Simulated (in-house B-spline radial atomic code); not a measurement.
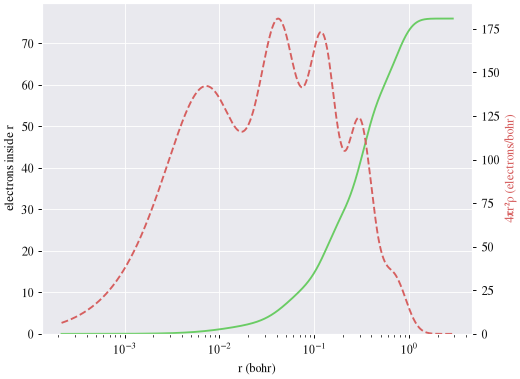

The U¹⁶⁺ ion in the configuration [Xe] 4f14 5d8 (high spin). Theory: scalar-relativistic (spin-free one-electron X2C) PBEsol, spin-polarised, spherical fractional occupations, Fermi nucleus, basis-set limit (computed with an in-house B-spline radial code). Radial functions and radii carry no picture-change correction.

The plot shows the number of electrons inside radius r (solid) and the radial density 4πr²ρ (dashed).

Describe it and give its main numbers.

The count levels off at 76 electrons. Half of them lie within 0.278 bohr, 90 % within 0.782 bohr and 99 % within 1.23 bohr. The radial density has minima at 0.017, 0.075 and 0.21 bohr, where the count stands at 2.0, 10.9 and 30.2; these part the shells that the density resolves.

Run time: the run behind this took 0.37 s on one thread (processor not recorded).
